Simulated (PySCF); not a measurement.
# C₅H₉NSi₂: a tour of settings

Aim: see how C₅H₉NSi₂ (`[SiH3][SiH2]c1ccncc1`) answers to the choice of functional, basis, grid and SCF options, and what happens with inputs that are wrong on purpose.

Computed with PySCF 2.14.0, with density-fitted response routines of our own, on a single molecule, in the gas phase or a continuum. Atoms count from 0, in the outputs and in this text.

### Step 1. Starting geometry

17 atoms, charge 0, multiplicity 1; geometry from: GFN2-xTB.

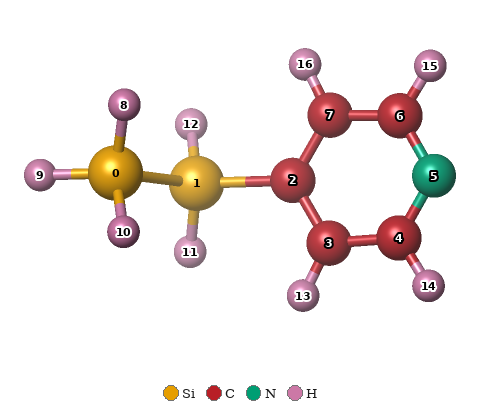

As it starts; silicon amber, carbon red, nitrogen teal, hydrogen pink, atoms numbered.

### Step 2. Shielding tensors: X3LYP/6-31++G** in dichloromethane

The job: settings as JSON, then the geometry in Å.

```
{"job": {"kind": "nmr", "xc": "X3LYP", "basis": "6-31++G**", "solvent": "dichloromethane", "pop": true, "scf": {"aux": "def2-qzvpp-jkfit"}}, "charge": 0, "multiplicity": 1}
Si     2.886215     0.211404    -0.667062
Si     1.407073    -0.296685     1.039104
C     -0.370538    -0.122878     0.414758
C     -1.043211    -1.185581    -0.182108
C     -2.332430    -0.999312    -0.651779
N     -2.977436     0.152385    -0.570312
C     -2.345069     1.170799    -0.011750
C     -1.056442     1.086327     0.487854
H      2.719286     1.580881    -1.161776
H      4.273991     0.085141    -0.215827
H      2.729256    -0.675914    -1.822948
H      1.528822    -1.671888     1.543998
H      1.516201     0.587503     2.208331
H     -0.566128    -2.150707    -0.274218
H     -2.881668    -1.808198    -1.117218
H     -2.904369     2.096794     0.034871
H     -0.590551     1.951960     0.936173
```

Method: GIAO X3LYP/6-31++G** NMR shielding, non-relativistic, IEF-PCM dichloromethane.

The run is started by

```sh
$ OMP_NUM_THREADS=1 python probes_run.py task.json out
```

The driver reads the jobs from task.json and runs them one after another.

Output:

```text
final grid: 139232 points
cycle   1  E = -829.4540873059  dE =  1.021e+00  |g| = 3.376e-01  |ddm| = 7.430e+00
cycle   2  E = -829.4481896826  dE =  5.898e-03  |g| = 3.851e-01  |ddm| = 2.208e+00
cycle   3  E = -829.4865740909  dE = -3.838e-02  |g| = 5.999e-02  |ddm| = 1.163e+00
cycle   4  E = -829.4871756092  dE = -6.015e-04  |g| = 2.917e-02  |ddm| = 1.700e-01
cycle   5  E = -829.4873660637  dE = -1.905e-04  |g| = 6.829e-03  |ddm| = 1.020e-01
cycle   6  E = -829.4873741013  dE = -8.038e-06  |g| = 3.723e-03  |ddm| = 2.426e-02
cycle   7  E = -829.4873779411  dE = -3.840e-06  |g| = 3.327e-04  |ddm| = 1.388e-02
cycle   8  E = -829.4873779655  dE = -2.441e-08  |g| = 1.819e-04  |ddm| = 2.862e-03
cycle   9  E = -829.4873779732  dE = -7.730e-09  |g| = 2.110e-05  |ddm| = 5.269e-04
cycle  10  E = -829.4873779734  dE = -1.314e-10  |g| = 6.932e-06  |ddm| = 1.904e-04
converged SCF energy = -829.4873779734

GIAO shielding tensors (ppm)
atom      isotropic    diamagn.    paramagn.     s11        s22        s33       span
  0 Si     492.939     875.769    -382.830    482.739    491.820    504.258     21.519
  1 Si     452.925     886.085    -433.160    407.966    456.952    493.856     85.890
  2 C       52.595     277.066    -224.471    -35.830     -4.122    197.737    233.567
  3 C       68.864     265.203    -196.340    -40.994     68.937    178.648    219.642
  4 C       50.616     258.774    -208.158    -48.148     45.400    154.597    202.744
  5 N      -39.028     322.889    -361.917   -294.295   -126.816    304.026    598.321
  6 C       50.619     258.765    -208.146    -48.157     45.405    154.608    202.764
  7 C       68.877     265.171    -196.293    -40.999     68.976    178.654    219.653
  8 H       28.559      29.496      -0.936     25.000     27.093     33.585      8.585
  9 H       28.485      28.594      -0.109     25.487     25.620     34.348      8.861
 10 H       28.560      29.501      -0.941     24.998     27.099     33.583      8.585
 11 H       27.380      29.192      -1.812     23.881     26.086     32.173      8.292
 12 H       27.381      29.187      -1.806     23.877     26.090     32.175      8.299
 13 H       23.943      31.904      -7.960     20.673     21.429     29.728      9.056
 14 H       23.056      30.019      -6.964     19.103     22.866     27.197      8.094
 15 H       23.057      30.011      -6.953     19.106     22.866     27.200      8.094
 16 H       23.945      31.890      -7.946     20.675     21.432     29.728      9.054
```

Run time: 2 min. Hardware: 1 thread, shared host.

No reference compound was run at this level, so shieldings alone are listed. Atoms listed in one row are averaged.

```
      atoms                                         environment  σ (ppm)
     C4, C6                 aromatic CH next to a ring nitrogen     50.6
         C2                         substituted aromatic carbon     52.6
     C3, C7                                         aromatic CH     68.9
   H14, H15  hydrogen on an aromatic CH next to a ring nitrogen    23.06
   H13, H16                          hydrogen on an aromatic CH    23.94
   H11, H12               hydrogen on a silicon bonded to C, Si    27.38
H8, H9, H10                  hydrogen on a silicon bonded to Si    28.53
        Si1                        silicon bonded to C, Si, 2 H    452.9
        Si0                           silicon bonded to Si, 3 H    492.9
         N5                         pyridine-type ring nitrogen    -39.0
```

The run also stored atomic charges by several schemes (e):

```
 atoms    IAO  Hirshfeld  ESP fit
   Si0   0.32       0.23     0.29
   Si1   0.48       0.27     0.21
    C2  -0.23      -0.08     0.58
C3, C7  -0.17      -0.05    -0.78
C4, C6  -0.01       0.01     0.68
    N5  -0.33      -0.21    -0.90
```

IAO charges:

Si0 0.32; Si1 0.48; C2 -0.23; C3 -0.17; C4 -0.01; N5 -0.33; C6 -0.01; C7 -0.17; H8 -0.10; H9 -0.11; H10 -0.10; H11 -0.11; H12 -0.11; H13 0.16; H14 0.16; H15 0.16; H16 0.16

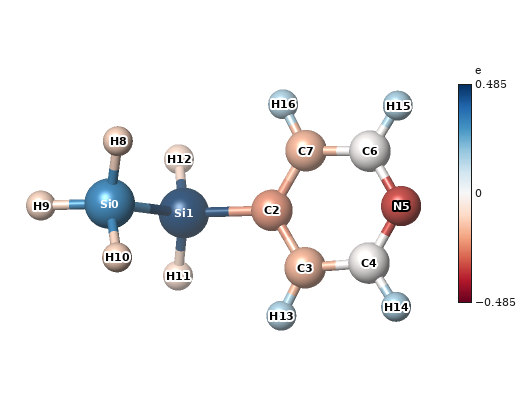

IAO charges, as colours on the atoms.

Mulliken charges and Mayer bond orders break down with diffuse functions, so they are left out here.

With diffuse functions Mulliken charges and Mayer bond orders lose their meaning; the other schemes are steadier.

Ring of atoms C2, C3, C4, N5, C6, C7: NICS(0) -6.0, NICS(1) -9.8, NICS(1)zz -27.7 ppm (means of both faces).

### Step 3. Indirect couplings: OLYP/pcseg-1

Same as in step 2 but for these lines:

```diff
@@ -1,2 +1,2 @@
-{"job": {"kind": "nmr", "xc": "X3LYP", "basis": "6-31++G**", "solvent": "dichloromethane", "pop": true, "scf": {"aux": "def2-qzvpp-jkfit"}}, "charge": 0, "multiplicity": 1}
+{"job": {"kind": "j", "xc": "OLYP", "basis": "pcseg-1", "scf": {"level_shift": 0.2, "guess": "atom"}}, "charge": 0, "multiplicity": 1}
 Si     2.886215     0.211404    -0.667062
```

Level: OLYP/pcseg-1 indirect spin-spin coupling, non-relativistic, gas phase.

Output:

```text
final grid: 139232 points
cycle   1  E = -829.2576864004  dE =  1.820e+00  |g| = 8.920e-01  |ddm| = 4.776e+00
cycle   2  E = -829.2943815267  dE = -3.670e-02  |g| = 8.777e-01  |ddm| = 2.111e+00
cycle   3  E = -829.4731721966  dE = -1.788e-01  |g| = 1.960e-01  |ddm| = 7.130e-01
cycle   4  E = -829.4847129784  dE = -1.154e-02  |g| = 5.577e-02  |ddm| = 2.953e-01
cycle   5  E = -829.4855278226  dE = -8.148e-04  |g| = 1.236e-02  |ddm| = 1.070e-01
cycle   6  E = -829.4855647003  dE = -3.688e-05  |g| = 6.983e-03  |ddm| = 2.726e-02
cycle   7  E = -829.4855756426  dE = -1.094e-05  |g| = 2.551e-03  |ddm| = 9.232e-03
cycle   8  E = -829.4855771591  dE = -1.516e-06  |g| = 6.034e-04  |ddm| = 3.485e-03
cycle   9  E = -829.4855772689  dE = -1.098e-07  |g| = 2.206e-04  |ddm| = 1.221e-03
cycle  10  E = -829.4855772834  dE = -1.457e-08  |g| = 4.986e-05  |ddm| = 4.220e-04
cycle  11  E = -829.4855772848  dE = -1.362e-09  |g| = 1.706e-05  |ddm| = 1.753e-04
cycle  12  E = -829.4855772850  dE = -2.140e-10  |g| = 5.659e-06  |ddm| = 7.515e-05
level shift removed, Fock matrix diagonalised once more
converged SCF energy = -829.4855772850

Indirect spin-spin couplings (Hz)
  i      j    bonds     total        FC       PSO       DSO        SD
  0 Si   1 Si   1     85.445    84.773    -2.075     0.035     2.712
  0 Si   2 C    2     -0.830    -1.089     0.094    -0.015     0.180
  0 Si   3 C    3     -1.106    -1.028    -0.006     0.001    -0.072
  0 Si   4 C    4      0.560     0.531    -0.014     0.018     0.026
  0 Si   5 N    5      0.475     0.428     0.000    -0.010     0.057
  0 Si   6 C    4      0.561     0.532    -0.014     0.018     0.026
  0 Si   7 C    3     -1.102    -1.025    -0.006     0.001    -0.072
  0 Si   8 H    1   -192.049  -192.050     0.853    -0.175    -0.678
  0 Si   9 H    1   -183.959  -183.881     0.758    -0.164    -0.672
  0 Si  10 H    1   -191.968  -191.969     0.854    -0.175    -0.678
  0 Si  11 H    2     -4.449    -4.538    -0.004     0.157    -0.064
  0 Si  12 H    2     -4.428    -4.517    -0.004     0.157    -0.064
  0 Si  13 H    4      0.347     0.343    -0.008    -0.007     0.019
  0 Si  16 H    4      0.363     0.359    -0.008    -0.006     0.019
  1 Si   2 C    1    -59.186   -59.278     1.515    -0.133    -1.290
  1 Si   3 C    2     -2.834    -2.822     0.020    -0.010    -0.022
  1 Si   4 C    3     -3.405    -3.321    -0.058     0.035    -0.062
  1 Si   5 N    4     -0.164    -0.038    -0.083    -0.017    -0.026
  1 Si   6 C    3     -3.408    -3.325    -0.057     0.035    -0.062
  1 Si   7 C    2     -2.834    -2.822     0.020    -0.010    -0.022
  1 Si   8 H    2     -1.568    -1.661     0.030     0.128    -0.065
  1 Si   9 H    2     -1.937    -1.959    -0.024     0.123    -0.077
  1 Si  10 H    2     -1.536    -1.629     0.030     0.127    -0.065
  1 Si  11 H    1   -189.811  -189.845     0.952    -0.281    -0.636
  1 Si  12 H    1   -189.869  -189.903     0.952    -0.281    -0.636
  1 Si  13 H    3     -4.934    -4.968     0.087    -0.081     0.029
  1 Si  14 H    4     -1.435    -1.476    -0.121     0.180    -0.018
  1 Si  15 H    4     -1.435    -1.477    -0.121     0.180    -0.018
  1 Si  16 H    3     -4.927    -4.961     0.087    -0.081     0.029
  2 C    3 C    1     60.193    66.598    -6.692     0.288         -
  2 C    4 C    2     -2.339    -2.656     0.301     0.016         -
  2 C    5 N    3     -3.440    -2.199    -0.383     0.003    -0.861
  2 C    6 C    2     -2.337    -2.654     0.301     0.016         -
  2 C    7 C    1     60.208    66.612    -6.692     0.288         -
  2 C    8 H    3     -0.222    -0.242    -0.048     0.067         -
  2 C    9 H    3      5.535     5.786     0.007    -0.259         -
  2 C   10 H    3     -0.227    -0.247    -0.048     0.068         -
  2 C   11 H    2     -1.569    -1.401    -0.177     0.010         -
  2 C   12 H    2     -1.553    -1.385    -0.177     0.010         -
  2 C   13 H    2      0.786     2.007    -1.053    -0.168         -
  2 C   14 H    3      4.891     5.068     0.271    -0.448         -
  2 C   15 H    3      4.891     5.068     0.271    -0.448         -
  2 C   16 H    2      0.802     2.024    -1.052    -0.169         -
  3 C    4 C    1     65.397    71.776    -6.644     0.264         -
  3 C    5 N    2      1.550     1.864    -0.439     0.014     0.111
  3 C    6 C    3     13.153    12.374     0.772     0.007         -
  3 C    7 C    2     -3.077    -3.127     0.036     0.014         -
  3 C   11 H    3      2.254     2.270    -0.162     0.146         -
  3 C   12 H    3      3.818     4.036     0.076    -0.293         -
  3 C   13 H    1    152.600   151.772    -0.190     1.018         -
  3 C   14 H    2      8.188     9.251    -0.753    -0.311         -
  3 C   15 H    4     -2.019    -1.944     0.380    -0.456         -
  3 C   16 H    3      4.900     5.163     0.207    -0.470         -
  4 C    5 N    1     -5.852   -10.868     5.443    -0.096    -0.330
  4 C    6 C    2     -5.063    -4.879    -0.144    -0.040         -
  4 C    7 C    3     13.146    12.368     0.771     0.007         -
  4 C   11 H    4     -0.223    -0.190     0.092    -0.125         -
  4 C   12 H    4      0.593     0.717     0.111    -0.235         -
  4 C   13 H    2      1.953     3.177    -0.975    -0.249         -
  4 C   14 H    1    170.349   169.755    -0.417     1.010         -
  4 C   15 H    3      9.688    10.106     0.202    -0.620         -
  4 C   16 H    4     -1.337    -1.291     0.398    -0.444         -
  5 N    6 C    1     -5.859   -10.876     5.444    -0.096    -0.330
  5 N    7 C    2      1.549     1.863    -0.439     0.014     0.111
  5 N   13 H    3     -0.778    -0.857    -0.130     0.213    -0.004
  5 N   14 H    2     -9.745   -10.916     1.085     0.119    -0.034
  5 N   15 H    2     -9.747   -10.919     1.085     0.120    -0.034
  5 N   16 H    3     -0.778    -0.856    -0.130     0.213    -0.004
  6 C    7 C    1     65.374    71.754    -6.644     0.264         -
  6 C   11 H    4      0.590     0.714     0.111    -0.235         -
  6 C   12 H    4     -0.217    -0.184     0.092    -0.125         -
  6 C   13 H    4     -1.338    -1.292     0.398    -0.444         -
  6 C   14 H    3      9.687    10.105     0.202    -0.620         -
  6 C   15 H    1    170.341   169.748    -0.417     1.010         -
  6 C   16 H    2      1.943     3.167    -0.975    -0.249         -
  7 C   11 H    3      3.815     4.033     0.076    -0.293         -
  7 C   12 H    3      2.267     2.282    -0.162     0.147         -
  7 C   13 H    3      4.894     5.157     0.207    -0.470         -
  7 C   14 H    4     -2.019    -1.944     0.380    -0.456         -
  7 C   15 H    2      8.181     9.245    -0.753    -0.311         -
  7 C   16 H    1    152.612   151.785    -0.191     1.018         -
  8 H    9 H    2     -8.678    -7.358     0.576    -1.896         -
  8 H   10 H    2     -8.525    -7.233     0.531    -1.822         -
  8 H   11 H    3      9.463    10.879     0.445    -1.861         -
  8 H   12 H    3     -0.596    -0.286     0.111    -0.421         -
  8 H   13 H    5     -0.343     0.045     0.219    -0.607         -
  8 H   14 H    6     -0.263    -0.029     0.323    -0.557         -
  8 H   16 H    5      0.532     0.161    -0.321     0.692         -
  9 H   10 H    2     -8.683    -7.364     0.576    -1.895         -
  9 H   11 H    3     -0.913    -0.580     0.112    -0.446         -
  9 H   12 H    3     -0.920    -0.585     0.113    -0.448         -
  9 H   13 H    5     -0.474    -0.002     0.121    -0.593         -
  9 H   14 H    6     -0.274     0.122     0.314    -0.711         -
  9 H   15 H    6     -0.274     0.123     0.315    -0.711         -
  9 H   16 H    5     -0.477    -0.006     0.122    -0.594         -
 10 H   11 H    3     -0.589    -0.281     0.110    -0.418         -
 10 H   12 H    3      9.449    10.865     0.445    -1.861         -
 10 H   13 H    5      0.542     0.167    -0.325     0.699         -
 10 H   15 H    6     -0.263    -0.028     0.323    -0.558         -
 10 H   16 H    5     -0.347     0.041     0.221    -0.608         -
 11 H   12 H    2     -6.175    -4.996     0.395    -1.574         -
 11 H   13 H    4      0.718    -0.047    -0.685     1.450         -
 11 H   14 H    5     -0.202    -0.060     0.394    -0.536         -
 11 H   15 H    5     -0.276     0.205     0.581    -1.063         -
 11 H   16 H    4     -0.687     0.168     0.456    -1.311         -
 12 H   13 H    4     -0.687     0.169     0.456    -1.312         -
 12 H   14 H    5     -0.276     0.206     0.582    -1.063         -
 12 H   15 H    5     -0.203    -0.061     0.394    -0.536         -
 12 H   16 H    4      0.736    -0.030    -0.686     1.452         -
 13 H   14 H    3      3.238     3.309     0.237    -0.309         -
 13 H   15 H    5      0.351     1.023     1.232    -1.904         -
 14 H   15 H    4     -1.574    -0.806     1.301    -2.068         -
 14 H   16 H    5      0.351     1.023     1.232    -1.904         -
 15 H   16 H    3      3.239     3.311     0.236    -0.308         -
```

It took 1.9 min on 1 thread, shared host.

This basis has no tight s functions, so the Fermi-contact terms are rough.

Couplings of 1 Hz or more, nine at most for each number of bonds, with means over like pairs (isotopes 13C, 1H, 15N, 29Si):

```
   pair  bonds  J (Hz)  Fermi contact (Hz)  dihedral (°)
Si1–H11      1  -189.8              -189.9             –
 Si0–H8      1  -189.3              -189.3             –
 C4–H14      1   170.3               169.8             –
 C3–H13      1   152.6               151.8             –
Si0–Si1      1    85.4                84.8             –
  C3–C4      1    65.4                71.8             –
  C2–C3      1    60.2                66.6             –
 Si1–C2      1   -59.2               -59.3             –
  C4–N5      1    -5.9               -10.9             –
 N5–H14      2    -9.7               -10.9             –
  H8–H9      2    -8.6                -7.3             –
 C3–H14      2     8.2                 9.2             –
H11–H12      2    -6.2                -5.0             –
  C4–C6      2    -5.1                -4.9             –
Si0–H11      2    -4.4                -4.5             –
  C3–C7      2    -3.1                -3.1             –
 Si1–C3      2    -2.8                -2.8             –
  C2–C4      2    -2.3                -2.7             –
  C3–C6      3    13.1                12.4             –
 C4–H15      3     9.7                10.1           180
Si1–H13      3    -4.9                -5.0             2
 C3–H16      3     4.9                 5.2          -180
 C2–H14      3     4.9                 5.1          -180
  C2–N5      3    -3.4                -2.2             –
 Si1–C4      3    -3.4                -3.3          -178
H13–H14      3     3.2                 3.3             0
 C3–H11      3     3.0                 3.2             –
 C3–H15      4    -2.0                -1.9             –
H14–H15      4    -1.6                -0.8             –
Si1–H14      4    -1.4                -1.5             –
 C4–H16      4    -1.3                -1.3             –
```

The spin-dipole term was solved for some atoms only; pairs without it lack that part.

Quadrupole couplings from the field gradients of the same density:

```
atom  isotope  eQq/h (MHz)     η
  N5      14N       -4.997  0.23
```

### Step 4. Shielding tensors: B97-D/LANL2DZ

Same as in step 3 but for these lines:

```diff
@@ -1,2 +1,2 @@
-{"job": {"kind": "j", "xc": "OLYP", "basis": "pcseg-1", "scf": {"level_shift": 0.2, "guess": "atom"}}, "charge": 0, "multiplicity": 1}
+{"job": {"kind": "nmr", "xc": "B97-D", "basis": "LANL2DZ", "pop": false, "scf": {"max_cycle": 2}, "grid": 0}, "charge": 0, "multiplicity": 1}
 Si     2.886215     0.211404    -0.667062
```

Level: GIAO B97-D/LANL2DZ NMR shielding, non-relativistic, gas phase.

Output:

```text
final grid: 15320 points
cycle   1  E = -257.9104347690  dE = -1.471e+00  |g| = 8.600e-01  |ddm| = 5.219e+00
cycle   2  E = -255.1813991479  dE =  2.729e+00  |g| = 2.314e+00  |ddm| = 9.326e+00
SCF not converged, last energy = -255.1813991479
```

It took 7.9 s on 1 thread, shared host.

**What went wrong.** The cap of 2 cycles ended the SCF at a gradient of 2.3e+00. The remedy is to raise the cap. Numbers printed on the way are no properties of the molecule.

(Continued in part 2 of 2.)
